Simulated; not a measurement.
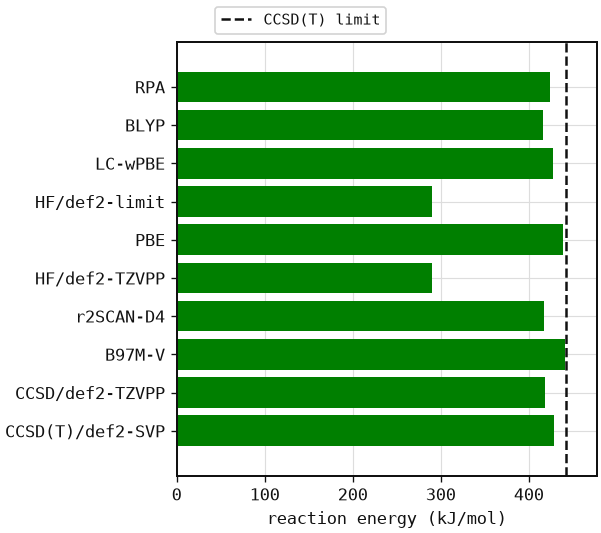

Electronic reaction energy of C₄H₁₀S₂ (CCSSCC) → C₃H₈S₂ (CCSSC) + CH₂ ([CH2]) [triplet] (SMILES in brackets) at several levels (functionals in def2-TZVPP unless a basis is named), isolated molecules at PBE0-D4 triple-zeta geometries, minima by their frequencies, no zero-point or thermal terms. The line is frozen-core CCSD(T) at the basis limit (MP2 extrapolated from triple and quadruple zeta, plus CCSD(T) less MP2 in a smaller set). RPA holds a correlation term that converges slowly with the basis, so part of the distance to the limit is basis error. No dispersion term is added to BLYP, LC-wPBE and PBE. The distance of CCSD/def2-TZVPP and CCSD(T)/def2-SVP to the limit includes basis error. The limit lies 11.4 kJ/mol from CCSD(T)/def2-TZVPP, so the line itself is uncertain by a part of that.

What do zero-point energy and temperature add?

Zero-point change −30.0 kJ/mol; at 298.15 K and 1 bar the CCSD(T) limit plus thermal terms gives an enthalpy of reaction of 418.7 and a free energy of 367.2 kJ/mol (harmonic PBE0-D4 modes, ideal gas).

Which level comes closest to the line (CCSD(T) limit), and which misses most?

Closest B97M-V (440.9 kJ/mol), against 441.9 kJ/mol; farthest HF/def2-limit (289.5 kJ/mol).

Caveats: one conformer of each flexible molecule; other spin states of the triplet species weren't compared here.
